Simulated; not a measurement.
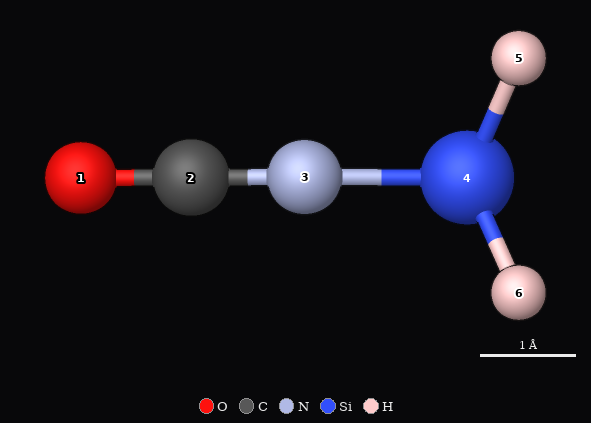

The structure (ball-and-stick view, seen on its broad side; atoms are numbered from 1 in the order of the input). Bond lengths as drawn: C–N 1.20 Å, C–O 1.17 Å, H–Si 1.49 Å and N–Si 1.72 Å.

Single-point calculation, with input and output: CH2NOSi

The run: single-point calculation of CH2NOSi, multiplicity 2. Method and program: MP2/def2-SVP, UHF.

The geometry was optimised with PBE0/def2-SVP.

**Input file**
```yaml
crystal:
  periodic: [false, false, false]
  atoms:
    - {symbol: O, position_ang: [-0.571716, -2.938639, -0.537860]}
    - {symbol: C, position_ang: [-0.312094, -1.834036, -0.262417]}
    - {symbol: "N", position_ang: [-0.036632, -0.705889, 0.037893]}
    - {symbol: Si, position_ang: [0.208166, 0.989612, 0.177199]}
    - {symbol: H, position_ang: [-0.481687, 1.482224, 1.407405]}
    - {symbol: H, position_ang: [1.675363, 1.267828, 0.223180]}
basis:
  gaussian: {orbitals: def2-SVP}
total_charge: 0
magnetization: {spin_polarized: true, initial_magnetization: 1}
correlation: {method: mp2, frozen_orbitals: {C: 1, H: 0, "N": 1, O: 1, Si: 5}}
```

Command:
```bash
dft run input.yaml --threads 1 --pin off --max-ram 3480MiB --events-out events.jsonl --progress --plain --runs-dir runs
```

**Output**
```
Functional definition: HF
  name "HF"
  exchange = exact_x
  correlation = 0
686 factors; integrals over basis functions are off by at most 1.1e-3 eV
mean field evaluation 1: about -12434.4362 eV, gradient 2.4e1 eV
mean field evaluation 2: about -12434.4899 eV, gradient 2.4e1 eV
mean field evaluation 4: about -12437.0941 eV, gradient 2.6e0 eV
mean field evaluation 8: about -12437.1652 eV, gradient 1.6e-1 eV
mean field -12437.16567177 eV, -457.0574082238 hartree, gradient 3.5e-6 eV, S^2 0.754436; 0 other end points of the search recorded, 0 dependent functions left out
8 core orbitals not correlated: weight in the atoms' cores, before any rotation towards them, 1.000 or more for the frozen orbitals, at most 0.000 for the correlated occupied ones
reference -12437.16567177 eV, -457.0574082238 hartree; 11, 10 occupied and 51, 52 virtual orbitals, 686 factors
second order -14.59737252 eV of doubles, -0.00000000 eV of singles
Total energy: -12451.76304429 eV, -457.5938517694 hartree
```

**Results in brief**

| quantity | value |
| --- | --- |
| outcome | converged |
| total energy | −457.593852 hartree |
| SCF energy | −457.057408 hartree |
| MP2 energy | −457.593852 hartree |
| correlation energy | −0.536444 hartree |
| basis functions | 70 |
| ⟨S²⟩ | 0.754 |
| SCF solution under orbital rotations | stable |
| hardware | 1 thread of Arm Neoverse V2, 128 GiB of memory available, shared host |
| wall time | 0.78 s |
| peak memory | 0.12 GiB |
